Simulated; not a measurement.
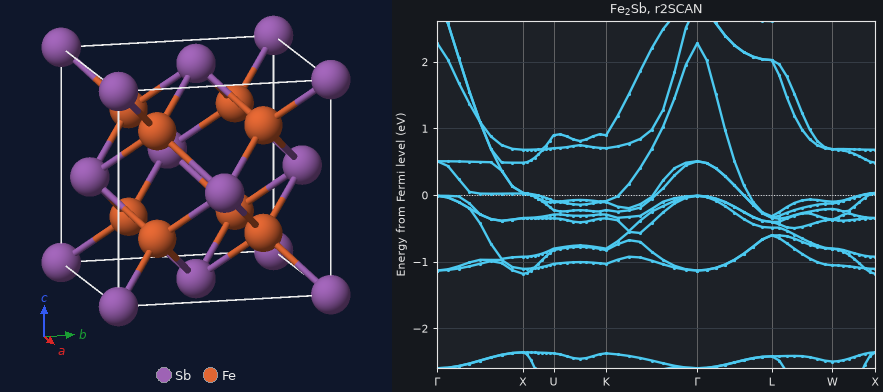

Band structure, beside the structure. Energies are counted from the Fermi level. The path runs straight from each named point to the next.

System: Fe$_{2}$Sb, space group Fm-3m, 3 atoms in the cell.

Method: DFT with r2SCAN, PAW plane waves, no spin polarisation, 9×9×9 k mesh, 500 eV cutoff, Fermi-Dirac smearing of 0.1 eV.

Question: Does this material conduct, going by its bands?

Answer: A metal: bands cross the Fermi level along this path.

The run has no spin polarisation, so a magnetic state may lie lower. The structure was built from a prototype or by substitution, so it need not be a known phase. The cell is at −24 GPa in this functional.

Time and hardware: the run behind this (3 atoms in its input) took 33 s of wall time on one thread (processor not recorded). The program was a development build.
